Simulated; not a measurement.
## Electronic structure of C3H7Cl3Si (SMILES CC(C)[Si](Cl)(Cl)Cl) in real space

Input file:

```
crystal:
  periodic: [false, false, false]
  atoms:
    - {symbol: C, position_ang: [-1.136360, -0.537882, 0.902514]}
    - {symbol: C, position_ang: [-0.096150, -0.406294, -0.207642]}
    - {symbol: C, position_ang: [1.300837, -0.787598, 0.276901]}
    - {symbol: Si, position_ang: [-0.114306, 1.297314, -0.958262]}
    - {symbol: Cl, position_ang: [1.215073, 1.426727, -2.502185]}
    - {symbol: Cl, position_ang: [0.386855, 2.706496, 0.432563]}
    - {symbol: Cl, position_ang: [-1.966642, 1.752512, -1.685823]}
    - {symbol: H, position_ang: [-1.142764, -1.560845, 1.288889]}
    - {symbol: H, position_ang: [-0.905756, 0.128347, 1.737859]}
    - {symbol: H, position_ang: [-2.143982, -0.304630, 0.553401]}
    - {symbol: H, position_ang: [-0.377162, -1.067790, -1.038291]}
    - {symbol: H, position_ang: [1.295929, -1.810782, 0.662713]}
    - {symbol: H, position_ang: [2.043398, -0.733458, -0.521387]}
    - {symbol: H, position_ang: [1.628129, -0.131416, 1.087549]}
basis:
  gaussian: {orbitals: def2-TZVPP}
hamiltonian: {xc: pbe0, dispersion: d4}
output: {orbitals: {seedname: orbitals}}
```

Launched as:

```sh
dft run in.yaml --threads 2 --pin off --events-out ev --progress --plain --max-ram 32768MiB --backend cuda --devices 0, --max-vram 18GiB
```

Geometry: PBE0-D4/def2-TZVP.

Computed with RKS PBE0-D4/def2-TZVPP.

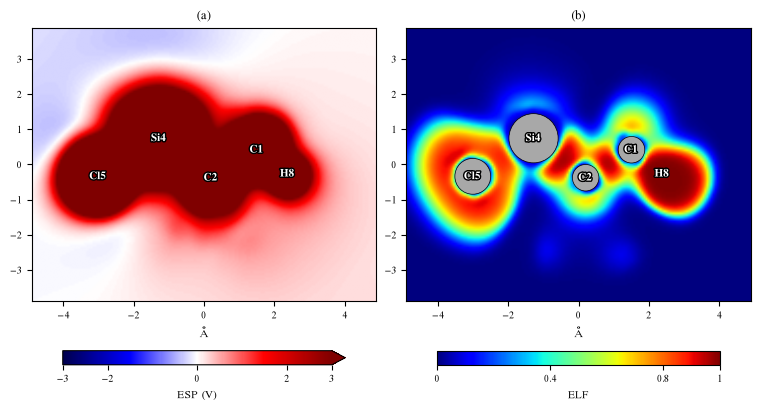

Figure 1. (a) electrostatic potential; (b) ELF on the plane of atoms C2, C1 and H8. Grey discs cover the atomic cores in the ELF map.

Question: What do the fields say about this system?

Answer: Atoms in the plane: C, Si, Cl and H.
C–C (1.53 Å): the ELF peaks at about 0.95 between the atoms (localised, covalent bonding).
C–Si (1.86 Å): the ELF peaks at about 0.95 between the atoms: localised, covalent bonding.
Si–Cl (2.04 Å): the ELF peaks at about 0.85 between the atoms (a polar covalent bond).
C–H (1.09 Å): the ELF climbs to about 1 towards the hydrogen, as it does in any bond to H: a covalent bond by its length.
The ELF also peaks beside Cl5, away from the bonds: lone-pair regions.
In this plane, outside the dense part of the molecule, the potential is most negative (−0.4 V) near Cl6, which lies off the plane.

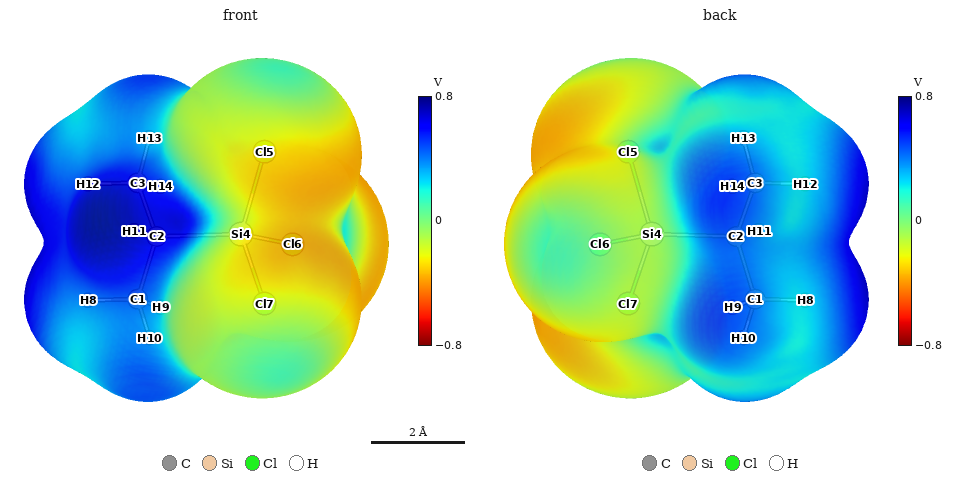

Figure 2. The electrostatic potential painted on the density surface at 0.001 e/bohr³, seen from the front and from behind; red is negative and blue positive.

Question: Describe the electrostatic potential map.

Answer: The most negative region (about −0.4 V) lies over Cl5, Cl6 and Cl7, the most positive (about +0.8 V) over H11.

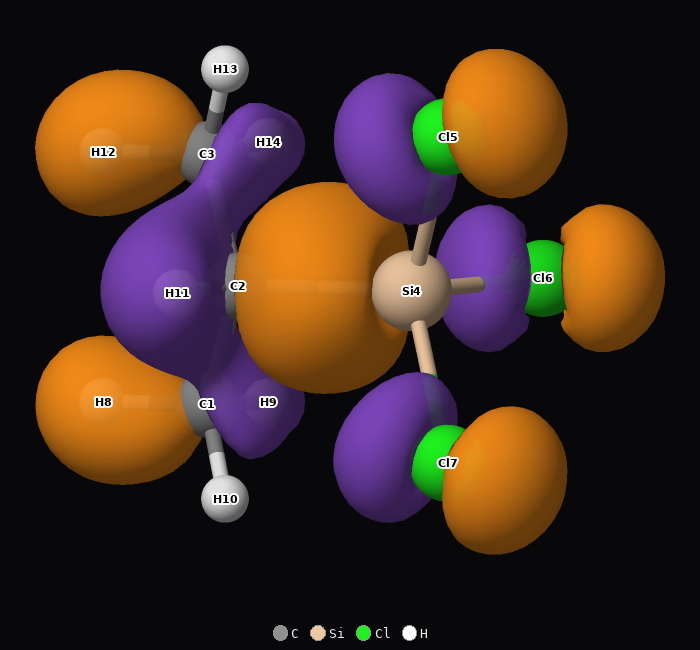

Figure 3. The HOMO at ±0.1 Å⁻³ᐟ² (orange and purple are the two phases), seen at a tilt.

Question: What is the character of this orbital?

Answer: By Hirshfeld shares it lies mainly on C2 (about 25 %), Si4 (about 15 %), Cl7 (about 10 %), Cl5 (about 10 %), Cl6 (about 10 %), C1 (about 5 %) and C3 (about 5 %). Its energy is −8.65 eV.

The PBE0-D4/def2-TZVPP single point behind this (14 atoms in its input) took 12 s of wall time on one NVIDIA H100 GPU, with 2 threads of AMD EPYC 7R13. The host and GPU were shared, so the time is rough. The program was a development build.
